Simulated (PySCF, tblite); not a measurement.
**C₄H₈Br₂Si₂: geometry, infrared bands and NMR shifts**

Wanted: the infrared bands and NMR shifts of C₄H₈Br₂Si₂ (`[SiH3]C[Si@@H](Br)C#CCBr`), by calculation.

The runs use tblite 0.8.0 and PySCF 2.14.0, with density-fitted response routines of our own; the level of theory stands in each step. All values are computed, except where a source is named. Atoms are numbered from 0 throughout.

### Step 1. The molecule as given

16 atoms, charge 0, multiplicity 1; geometry from: force field or distance geometry start.

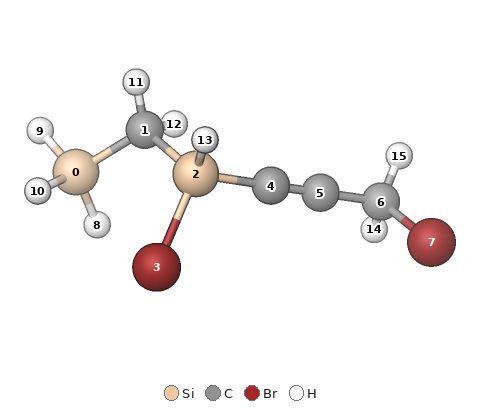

The starting geometry (silicon light orange, carbon grey, bromine red, hydrogen white), atoms numbered.

### Step 2. Optimising the geometry with GFN2-xTB

What the job is given:

```
{"job": {"kind": "relax", "xc": "GFN2-xTB", "basis": "xTB"}, "charge": 0, "multiplicity": 1}
Si    -2.935600     0.632200     0.613800
C     -1.666900    -0.678200     0.426200
Si    -0.556900    -0.457600    -1.071400
Br    -1.132600     1.350500    -2.292000
C      1.170600    -0.234900    -0.522900
C      2.306700    -0.102500    -0.159400
C      3.696500     0.075100     0.307000
Br     4.775000     0.192900    -1.261800
H     -2.218500     1.893500     0.895600
H     -3.739000     0.301200     1.832000
H     -3.810600     0.722900    -0.571200
H     -2.050000    -1.724100     0.498500
H     -0.954500    -0.556000     1.313400
H     -0.612500    -1.647900    -1.967800
H      3.748800     1.006900     0.938800
H      3.971700    -0.764900     1.009700
```

Command:

```sh
$ OMP_NUM_THREADS=1 python probes_run.py task.json out
```

One launch serves the whole session: the jobs run in the order shown.

Standard output:

```text
step      E/eV     max force
  0    -659.25536    2.466
  1    -659.46625    1.642
  2    -659.44161    4.472
  3    -659.53337    0.554
  4    -659.54908    0.540
  5    -659.58698    0.534
  6    -659.59483    0.280
  7    -659.60102    0.230
  8    -659.60361    0.240
  9    -659.60718    0.170
 10    -659.61027    0.162
 11    -659.61365    0.168
 12    -659.61642    0.178
 13    -659.61870    0.169
 14    -659.62040    0.107
 15    -659.62156    0.091
 16    -659.62231    0.066
 17    -659.62299    0.072
 18    -659.62382    0.082
 19    -659.62484    0.101
 20    -659.62583    0.099
 21    -659.62660    0.059
 22    -659.62718    0.067
 23    -659.62769    0.055
 24    -659.62814    0.058
 25    -659.62852    0.043
 26    -659.62886    0.065
 27    -659.62915    0.064
 28    -659.62936    0.037
 29    -659.62951    0.035
 30    -659.62963    0.034
 31    -659.62976    0.039
 32    -659.62991    0.037
 33    -659.63004    0.034
 34    -659.63016    0.030
 35    -659.63029    0.032
 36    -659.63043    0.034
 37    -659.63055    0.023
 38    -659.63064    0.023
 39    -659.63071    0.021
 40    -659.63078    0.024
 41    -659.63087    0.020
 42    -659.63097    0.026
 43    -659.63109    0.032
 44    -659.63121    0.033
 45    -659.63133    0.039
 46    -659.63144    0.031
 47    -659.63155    0.024
 48    -659.63167    0.024
 49    -659.63178    0.034
 50    -659.63189    0.037
 51    -659.63199    0.030
 52    -659.63211    0.030
 53    -659.63225    0.045
 54    -659.63242    0.052
 55    -659.63260    0.042
 56    -659.63273    0.022
 57    -659.63280    0.022
 58    -659.63284    0.021
 59    -659.63288    0.025
 60    -659.63292    0.019
 61    -659.63295    0.014
 62    -659.63296    0.014
 63    -659.63299    0.017
 64    -659.63302    0.022
 65    -659.63305    0.017
 66    -659.63307    0.011
 67    -659.63308    0.011
 68    -659.63310    0.014
 69    -659.63314    0.024
 70    -659.63319    0.030
 71    -659.63327    0.026
 72    -659.63333    0.017
 73    -659.63337    0.018
 74    -659.63342    0.024
 75    -659.63352    0.039
 76    -659.63366    0.046
 77    -659.63382    0.034
 78    -659.63393    0.025
 79    -659.63402    0.028
 80    -659.63412    0.036
 81    -659.63430    0.045
 82    -659.63457    0.052
 83    -659.63477    0.074
 84    -659.63500    0.069
 85    -659.63524    0.055
 86    -659.63563    0.046
 87    -659.63589    0.038
 88    -659.63606    0.028
 89    -659.63613    0.031
 90    -659.63622    0.025
 91    -659.63636    0.027
 92    -659.63681    0.037
 93    -659.63570    0.223
 94    -659.63741    0.049
 95    -659.63776    0.037
 96    -659.63278    0.354
 97    -659.63811    0.028
 98    -659.63835    0.023
 99    -659.63691    0.216
100    -659.63880    0.021
101    -659.63902    0.021
102    -659.63921    0.076
103    -659.63939    0.034
104    -659.63949    0.024
105    -659.63977    0.030
106    -659.63987    0.052
107    -659.64003    0.047
108    -659.64027    0.025
109    -659.64061    0.025
110    -659.64071    0.029
111    -659.64083    0.031
112    -659.64101    0.037
113    -659.64133    0.050
114    -659.64162    0.084
115    -659.64184    0.045
116    -659.64218    0.038
117    -659.64237    0.035
118    -659.64252    0.029
119    -659.64280    0.040
120    -659.64316    0.051
121    -659.64335    0.075
122    -659.64383    0.031
123    -659.64419    0.031
124    -659.64456    0.043
125    -659.64485    0.044
126    -659.64528    0.061
127    -659.64574    0.084
128    -659.64620    0.060
129    -659.64655    0.083
130    -659.64691    0.042
131    -659.64721    0.036
132    -659.64752    0.040
133    -659.64774    0.050
134    -659.64813    0.047
135    -659.64850    0.036
136    -659.64860    0.043
137    -659.64874    0.023
138    -659.64879    0.018
139    -659.64888    0.024
140    -659.64896    0.025
141    -659.64910    0.024
142    -659.64920    0.024
143    -659.64927    0.021
144    -659.64934    0.021
145    -659.64945    0.024
146    -659.64958    0.023
147    -659.64974    0.023
148    -659.64990    0.027
149    -659.65010    0.037
150    -659.65037    0.044
151    -659.65065    0.047
152    -659.65097    0.065
153    -659.65135    0.043
154    -659.65179    0.038
155    -659.65211    0.040
156    -659.65267    0.037
157    -659.65308    0.036
158    -659.65343    0.059
159    -659.65384    0.049
160    -659.65419    0.049
161    -659.65477    0.050
162    -659.65503    0.048
163    -659.65528    0.052
164    -659.65546    0.040
165    -659.65569    0.036
166    -659.65601    0.038
167    -659.65629    0.040
168    -659.65641    0.053
169    -659.65660    0.042
170    -659.65685    0.041
171    -659.65710    0.041
172    -659.65721    0.037
173    -659.65730    0.037
174    -659.65740    0.035
175    -659.65749    0.026
176    -659.65757    0.019
177    -659.65765    0.018
178    -659.65773    0.019
179    -659.65783    0.021
180    -659.65793    0.025
181    -659.65803    0.029
182    -659.65815    0.026
183    -659.65827    0.028
184    -659.65840    0.027
185    -659.65850    0.020
186    -659.65858    0.022
187    -659.65866    0.022
188    -659.65876    0.025
189    -659.65888    0.028
190    -659.65902    0.024
191    -659.65912    0.025
192    -659.65904    0.052
193    -659.65925    0.036
194    -659.65932    0.032
195    -659.65954    0.025
196    -659.65978    0.031
197    -659.66010    0.038
198    -659.66049    0.059
199    -659.66146    0.067
200    -659.66235    0.061
201    -659.65872    0.337
202    -659.66318    0.157
203    -659.66516    0.066
204    -659.66631    0.112
205    -659.66734    0.158
206    -659.67072    0.136
207    -659.67444    0.131
208    -659.67004    0.319
209    -659.67579    0.147
210    -659.67557    0.233
211    -659.67797    0.103
212    -659.67890    0.142
213    -659.68018    0.180
214    -659.68291    0.271
215    -659.68462    0.188
216    -659.68694    0.105
217    -659.68822    0.104
218    -659.68865    0.135
219    -659.68997    0.058
220    -659.69070    0.051
221    -659.69208    0.072
222    -659.69319    0.085
223    -659.69382    0.143
224    -659.69505    0.109
225    -659.69595    0.075
226    -659.69689    0.075
227    -659.69789    0.082
228    -659.69885    0.076
229    -659.70019    0.048
230    -659.70091    0.060
231    -659.70164    0.062
232    -659.70107    0.155
233    -659.70285    0.054
234    -659.70338    0.054
235    -659.70423    0.074
236    -659.70466    0.045
237    -659.70498    0.036
238    -659.70541    0.047
239    -659.70580    0.059
240    -659.70629    0.065
241    -659.70765    0.084
242    -659.70856    0.066
243    -659.70887    0.114
244    -659.70999    0.130
245    -659.71092    0.074
246    -659.71193    0.064
247    -659.71293    0.086
248    -659.71437    0.055
249    -659.71520    0.064
250    -659.71564    0.069
251    -659.71602    0.042
252    -659.71626    0.045
253    -659.71650    0.040
254    -659.71685    0.040
255    -659.71717    0.046
256    -659.71746    0.042
257    -659.71762    0.023
258    -659.71770    0.020
259    -659.71777    0.020
260    -659.71783    0.012
261    -659.71789    0.021
262    -659.71793    0.013
263    -659.71797    0.014
264    -659.71800    0.018
265    -659.71803    0.014
266    -659.71807    0.013
267    -659.71809    0.014
268    -659.71811    0.011
269    -659.71813    0.011
270    -659.71816    0.012
271    -659.71819    0.014
272    -659.71823    0.020
273    -659.71828    0.022
274    -659.71833    0.017
275    -659.71839    0.016
276    -659.71845    0.014
277    -659.71850    0.013
278    -659.71855    0.012
279    -659.71859    0.014
280    -659.71865    0.020
281    -659.71872    0.020
282    -659.71879    0.018
283    -659.71883    0.016
284    -659.71886    0.013
285    -659.71888    0.016
286    -659.71890    0.013
287    -659.71891    0.008
```

Step by step: (not every step is listed) (the energy doesn't fall at every step)

```tsv
step	energy from step 0 (eV)	largest force (eV/Å)
0	0.0000	2.4660
1	-0.2109	1.6421
2	-0.1862	4.4723
3	-0.2780	0.5542
4	-0.2937	0.5396
5	-0.3316	0.5335
6	-0.3395	0.2798
7	-0.3457	0.2302
8	-0.3483	0.2402
35	-0.3749	0.0320
62	-0.3776	0.0139
89	-0.3808	0.0306
116	-0.3868	0.0377
143	-0.3939	0.0207
170	-0.4015	0.0407
197	-0.4047	0.0384
224	-0.4397	0.1091
251	-0.4607	0.0420
278	-0.4632	0.0122
282	-0.4634	0.0178
283	-0.4635	0.0160
284	-0.4635	0.0131
285	-0.4635	0.0158
286	-0.4635	0.0128
287	-0.4636	0.0075
```

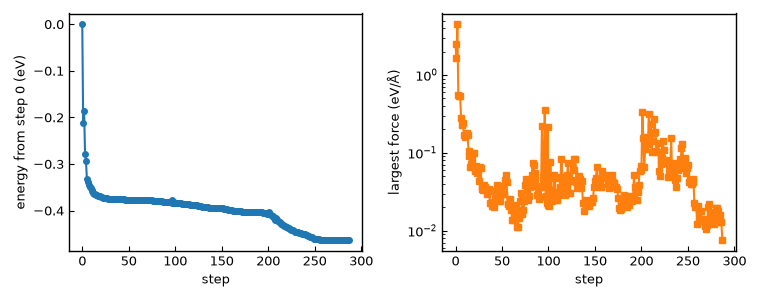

Energy and largest force along the relaxation.

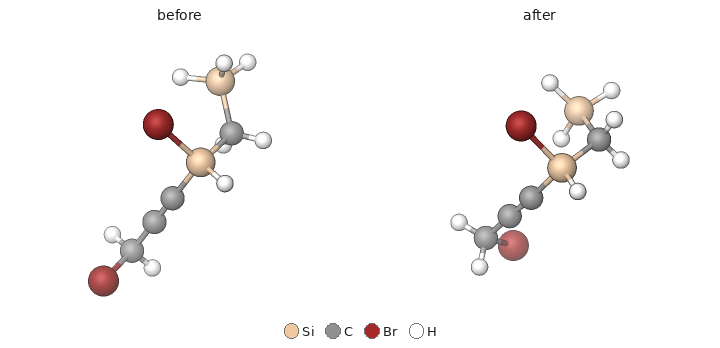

Before and after, at one scale.

Close pairs (by a distance rule), those that changed most:

```tsv
bond	before (Å)	after (Å)	change (Å)
Si0–C1	1.834	1.912	+0.079
C6–Br7	1.907	1.982	+0.074
C1–H12	1.144	1.091	-0.054
C5–C6	1.477	1.435	-0.042
C6–H15	1.129	1.091	-0.039
C6–H14	1.127	1.091	-0.036
Si0–H9	1.496	1.463	-0.033
Si2–H13	1.491	1.459	-0.032
```

The next job starts from the end point, and lists it.

### Step 3. Infrared spectrum with GFN2-xTB

What the job is given:

```
{"job": {"kind": "ir", "xc": "GFN2-xTB", "basis": "xTB"}, "charge": 0, "multiplicity": 1}
Si    -2.028215     0.314002     1.259319
C     -1.906957    -0.946372    -0.173945
Si    -0.674500    -0.520244    -1.538276
Br    -1.359310     1.332992    -2.592159
C      0.972410    -0.092454    -0.825322
C      2.034598     0.245980    -0.367838
C      3.280329     0.606071     0.245648
Br     3.396559    -0.149271     2.073860
H     -0.716782     0.389097     1.904148
H     -3.042639    -0.170904     2.195552
H     -2.410558     1.619319     0.722290
H     -2.895334    -1.071458    -0.619797
H     -1.634158    -1.917796     0.239785
H     -0.526951    -1.520008    -2.590779
H      4.132364     0.202998    -0.302987
H      3.371544     1.686993     0.359089
```

Standard output:

```text
mode    cm-1     km/mol
  1      10.4      5.26
  2      26.8      3.00
  3      39.7      4.27
  4      58.5      1.33
  5      81.3      2.51
  6     100.9      3.38
  7     144.0      2.94
  8     165.9      4.08
  9     235.9     20.58
 10     266.9     31.61
 11     305.0      6.12
 12     361.1     12.66
 13     385.8     12.31
 14     496.6     28.10
 15     519.9     30.81
 16     570.4     17.73
 17     579.5     23.96
 18     595.1     67.83
 19     642.6    100.02
 20     715.5    262.84
 21     718.7    245.56
 22     777.2    249.45
 23     783.4    236.25
 24     792.2    401.64
 25     828.8     62.23
 26     848.8      0.57
 27    1019.5      6.88
 28    1102.1      0.09
 29    1103.8     36.04
 30    1139.0     80.33
 31    1192.4     55.17
 32    1389.0      3.54
 33    1449.3      1.19
 34    2272.1    216.62
 35    2273.5    395.20
 36    2282.6    213.45
 37    2290.4    321.29
 38    2314.0    102.61
 39    2963.0     44.91
 40    2974.5      0.28
 41    2976.2      1.96
 42    2977.8     10.46
```

The strongest bands and the atoms that carry them (share of the mass-weighted mode):

```tsv
cm⁻¹	km/mol	atoms
716	262.8	C1 29 %, H13 24 %, H10 14 %, H12 14 %
719	245.6	C1 29 %, H11 19 %, H8 14 %, H13 13 %
777	249.4	H8 53 %, H9 34 %
783	236.2	H10 51 %, H9 22 %, H8 19 %
792	401.6	H10 29 %, H9 27 %, H8 16 %, Si0 15 %
2272	216.6	H9 60 %, H8 38 %
2274	395.2	H8 57 %, H9 36 %
2290	321.3	H13 91 %
```

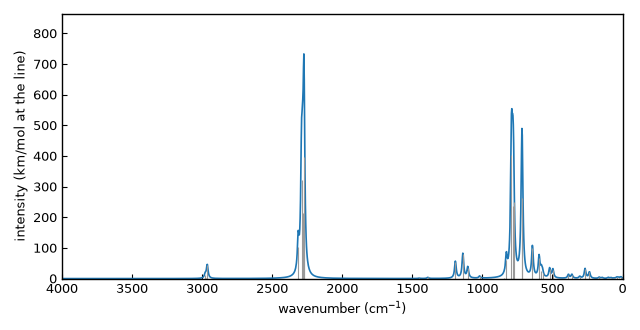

The infrared spectrum from these modes, unscaled. Lines are broadened to a width of 14 cm⁻¹ (Lorentzian).

### Step 4. Nuclear shieldings: PBE0/pcSseg-1

The job, as its differences from that of step 3:

```diff
@@ -1,2 +1,2 @@
-{"job": {"kind": "ir", "xc": "GFN2-xTB", "basis": "xTB"}, "charge": 0, "multiplicity": 1}
+{"job": {"kind": "nmr", "xc": "PBE0", "basis": "pcSseg-1"}, "charge": 0, "multiplicity": 1}
 Si    -2.028215     0.314002     1.259319
```

With the program's defaults for keys left out, this is: GIAO PBE0/pcSseg-1 NMR shielding, non-relativistic, gas phase.

Standard output:

```text
coarse grid: 67984 points
cycle   1  E = -5882.8439427199  dE = -1.764e+00  |g| = 1.053e+00  |ddm| = 4.242e+00
cycle   2  E = -5882.8253660475  dE =  1.858e-02  |g| = 7.087e-01  |ddm| = 1.164e+00
cycle   3  E = -5882.8795994020  dE = -5.423e-02  |g| = 3.809e-01  |ddm| = 8.206e-01
cycle   4  E = -5882.9119818515  dE = -3.238e-02  |g| = 1.381e-01  |ddm| = 3.607e-01
cycle   5  E = -5882.9164895011  dE = -4.508e-03  |g| = 2.323e-02  |ddm| = 1.199e-01
cycle   6  E = -5882.9166099689  dE = -1.205e-04  |g| = 4.696e-03  |ddm| = 2.235e-02
cycle   7  E = -5882.9166150507  dE = -5.082e-06  |g| = 1.526e-03  |ddm| = 6.829e-03
final grid: 137808 points
cycle   8  E = -5882.9166241949  dE =  2.417e-07  |g| = 1.834e-03  |ddm| = 4.956e-03
cycle   9  E = -5882.9166236500  dE =  5.449e-07  |g| = 2.339e-03  |ddm| = 5.033e-03
cycle  10  E = -5882.9166250457  dE = -1.396e-06  |g| = 1.240e-04  |ddm| = 2.834e-03
cycle  11  E = -5882.9166250497  dE = -3.974e-09  |g| = 1.375e-05  |ddm| = 1.265e-04
cycle  12  E = -5882.9166250497  dE = -3.456e-11  |g| = 4.478e-06  |ddm| = 1.919e-05
converged SCF energy = -5882.9166250497

GIAO shielding tensors (ppm)
atom      isotropic    diamagn.    paramagn.     s11        s22        s33       span
  0 Si     427.020     880.336    -453.316    407.818    414.341    458.901     51.082
  1 C      189.006     258.571     -69.565    173.604    191.708    201.706     28.102
  2 Si     366.405     879.449    -513.044    315.829    374.294    409.093     93.264
  3 Br    2631.231    3125.564    -494.333   2425.495   2623.161   2845.038    419.543
  4 C       89.740     259.368    -169.629      8.227     19.374    241.618    233.391
  5 C       72.475     271.343    -198.867    -28.706    -13.697    259.828    288.534
  6 C      155.807     249.384     -93.576    134.360    155.419    177.643     43.283
  7 Br    2071.831    3123.677   -1051.846   1342.314   1821.337   3051.843   1709.528
  8 H       27.405      30.441      -3.036     22.641     27.024     32.550      9.908
  9 H       27.701      28.947      -1.246     23.956     25.074     34.074     10.118
 10 H       27.470      29.817      -2.347     23.215     27.848     31.347      8.131
 11 H       31.479      28.975       2.504     26.620     28.821     38.996     12.376
 12 H       31.538      32.066      -0.528     27.003     27.891     39.721     12.718
 13 H       25.991      27.339      -1.348     21.917     23.727     32.330     10.412
 14 H       27.535      26.861       0.675     20.263     27.170     35.173     14.911
 15 H       27.446      28.533      -1.087     20.662     27.102     34.575     13.913
```

Wall time 61 s (1 thread of Arm Neoverse V2, shared host); peak memory 1.2 GiB.

Shifts follow as δ = σ(reference) − σ, with reference shieldings (ppm) from runs at the same level and on the same kind of geometry: 1H TMS 31.72, 13C TMS 186.9, 29Si TMS 349.2, 79Br HBr 2622. The references are single molecules in the gas phase. Atoms listed in one row are averaged.

```tsv
atoms	environment	σ (ppm)	δ (ppm)	δ scaled to CDCl3
C5	alkyne carbon	72.5	114.4	109.8
C4	alkyne carbon	89.7	97.2	92.9
C6	propargylic sp3 CH2 bonded to Br	155.8	31.1	13.6
C1	sp3 CH2 bonded to 2 Si	189.0	-2.1	-3.9
H13	hydrogen on a silicon bonded to 2 C, Br	25.99	5.73	–
H15	hydrogen on a propargylic sp3 CH2 bonded to Br	27.45	4.27	4.13
H8, H9, H10	hydrogen on a silicon bonded to C	27.53	4.19	–
H14	hydrogen on a propargylic sp3 CH2 bonded to Br	27.54	4.18	4.05
H11	hydrogen on an sp3 CH2 bonded to 2 Si	31.48	0.24	0.33
H12	hydrogen on an sp3 CH2 bonded to 2 Si	31.54	0.18	0.27
Si2	silicon bonded to 2 C, Br, H	366.4	-17.2	–
Si0	silicon bonded to C, 3 H	427.0	-77.9	–
Br7	bromine bonded to C	2072	550	–
Br3	bromine bonded to Si	2631	-9	–
```

The scaled column applies a straight-line fit of computed shieldings to shifts measured in CDCl3, with any fitted terms for Cl, Br or S neighbours (root-mean-square error 0.16 ppm for H, 1.9 ppm for C).

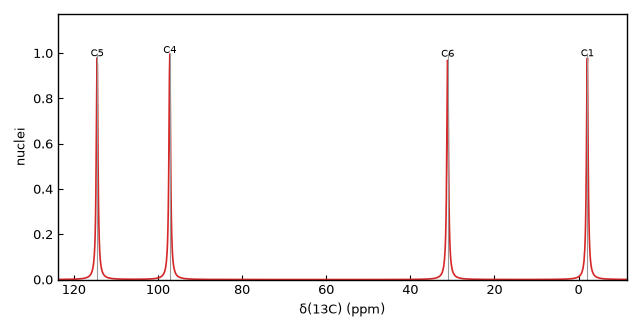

13C lines at the computed shifts, without couplings. Lines are broadened to a width of 0.47 ppm (Lorentzian).

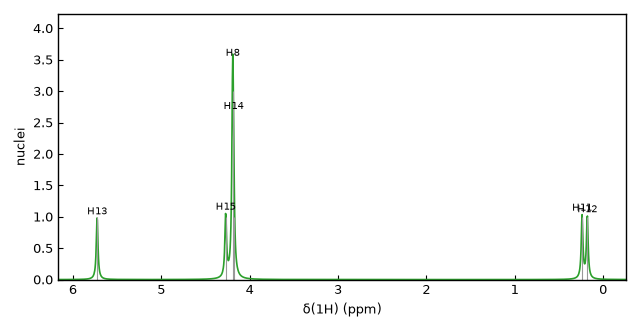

1H lines at the computed shifts, without couplings. Lines are broadened to a width of 0.02 ppm (Lorentzian).

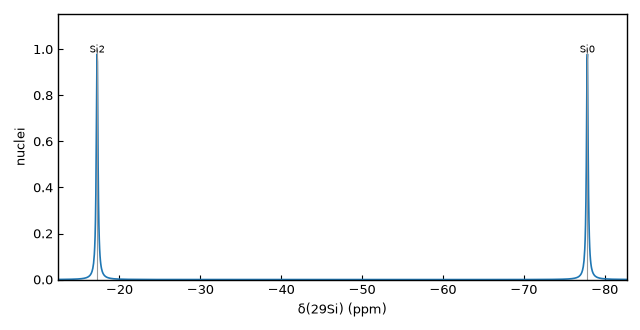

29Si lines at the computed shifts, without couplings. Lines are broadened to a width of 0.24 ppm (Lorentzian).

The run also stored atomic charges by several schemes (e):

```tsv
atoms	Mulliken	IAO	Hirshfeld	ESP fit
Si0	0.49	0.61	0.31	0.39
C1	-0.86	-0.83	-0.24	-0.34
Si2	0.92	0.89	0.37	0.26
Br3	-0.38	-0.27	-0.12	-0.15
C4	-0.37	-0.35	-0.16	-0.34
C5	0.07	0.00	-0.03	0.33
C6	-0.22	-0.30	-0.03	-0.73
Br7	-0.15	-0.05	-0.04	-0.03
```

IAO charges:

Si0 0.61; C1 -0.83; Si2 0.89; Br3 -0.27; C4 -0.35; C5 0.00; C6 -0.30; Br7 -0.05; H8 -0.11; H9 -0.11; H10 -0.11; H11 0.17; H12 0.17; H13 -0.11; H14 0.20; H15 0.20

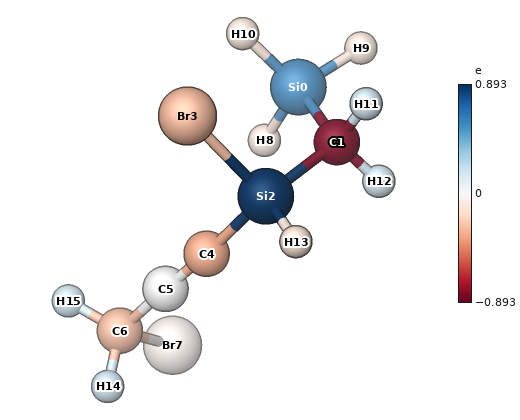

IAO charges, as colours on the atoms.

Mayer bond orders: Si0–C1 0.89, C1–Si2 0.95, Si2–Br3 0.91, Si2–C4 0.96, C4–C5 2.48, C5–C6 1.06, C6–Br7 1.05.

### Step 5. Outcome

| quantity | value |
| --- | --- |
| strongest single infrared mode (GFN2-xTB) | 792 cm⁻¹, 402 km/mol |
| zero-point energy (GFN2-xTB) | 61.1 kcal/mol |
| 13C shifts against TMS (PBE0/pcSseg-1) | 114.4, 97.2, 31.1, -2.1 ppm |
| 1H shifts against TMS (PBE0/pcSseg-1, means over atoms taken as alike) | 5.73, 4.27, 4.19, 4.18, 0.24, 0.18 ppm |
| 29Si shifts against TMS (PBE0/pcSseg-1) | -17.2, -77.9 ppm |
| 79Br shifts against HBr (PBE0/pcSseg-1) | 550, -9 ppm |

Relaxing lowered the energy by 0.464 eV in 287 steps; the close pair that moved most is Si0–C1, from 1.834 to 1.912 Å. All 42 modes are real, so the xTB geometry is a minimum. The strongest single mode, at 792 cm⁻¹, is carried by H10, H9, H8, Si0. Unscaled tight-binding wavenumbers are off by several per cent, some by more. Its intensities can rank the bands wrongly. C6 stands next to heavy halogen, whose spin-orbit shielding this run leaves out, so the computed shift lies too far downfield, most of all for carbon beside Br or I. At PBE0/pcSseg-1: The largest span, 1710 ppm, is at Br7, where the paramagnetic term is -1052 ppm. Spin-orbit coupling is left out, which matters for shieldings and couplings at and beside the heavy atoms.
